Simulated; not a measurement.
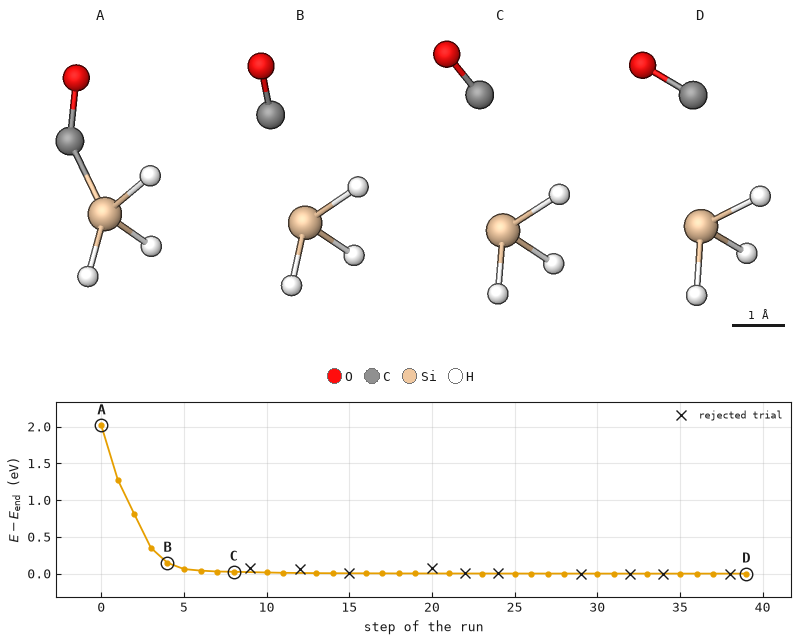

Frames of a relaxation of CH₃OSi (charge −1), marked on the history of the run. The picture is a ball-and-stick view, seen from a free direction.

The run was meant to prepare an end point of a later path (torsion) calculation, from a guessed geometry; whether the relaxed structure still is that end point isn't judged here.

These are results of an electronic-structure code, RKS B3LYP-D4/6-31G*, not measurements.

Input file:
```yaml
crystal:
  periodic: [false, false, false]
  atoms:
    - { symbol: O, position_ang: [1.10328, -1.8567, 1.06455] }
    - { symbol: C, position_ang: [0.73284, -1.19207, 0.08465] }
    - { symbol: Si, position_ang: [-0.23847, 0.39025, -0.04239] }
    - { symbol: H, position_ang: [-0.58935, 0.60387, 1.39558] }
    - { symbol: H, position_ang: [-1.47838, -0.11015, -0.71339] }
    - { symbol: H, position_ang: [-0.24316, 1.8284, -0.52593] }
total_charge: -1
basis:
  gaussian: { orbitals: "6-31G*" }
hamiltonian:
  xc: b3lyp
  dispersion: d4
relax:
  f_tol: 0.015
  max_steps: 40
```

Launched with:
```bash
dft run input.yaml --threads 1 --pin off --max-ram 2048MiB --backend cpu --events-out ev --progress --plain --runs-dir out
```

### What happens along the run?

The relaxation stopped without meeting its thresholds, so the last structure isn't shown to be converged. It used up its limit of 40 steps. After 29 accepted moves (39 points after the start) the energy has fallen by 2.016 eV. The largest force component goes from 5 to 0.024 eV/Å. The line search rejected the trial steps at points 9, 12, 15, 20, 22, 24, 29, 32 and more of the run, counted from 0. The atom that moves furthest after the best rigid fit is C2 (1.01 Å). Largest moves by element: C 1.01 Å, O 0.84 Å, H 0.46 Å, Si 0.34 Å. Near-neighbour distances that change, for instance: C2–Si3 1.861 → 2.911 Å, O1–C2 1.241 → 1.155 Å, Si3–H4 1.495 → 1.539 Å, Si3–H6 1.517 → 1.550 Å. Bonds break: C2–Si3 (1.86 → 2.91 Å). Among the angles between lasting bonds that change: H4–Si3–H5 106.5° → 95.7°, H4–Si3–H6 99.8° → 95.8°. From step 0 to 4: C2 moves most (0.70 Å), energy −1.869 eV. From step 4 to 8: O and C atoms move most (0.41 Å), energy −0.122 eV. From step 8 to 39: C2 moves most (0.43 Å), energy −0.025 eV.

Limits of the set-up: the basis has no diffuse functions, which an anion needs.

Cost: the B3LYP-D4/6-31G* relaxation behind this (6 atoms in its input) lasted 63 s of wall time on one thread (processor not recorded). The program was a development build.
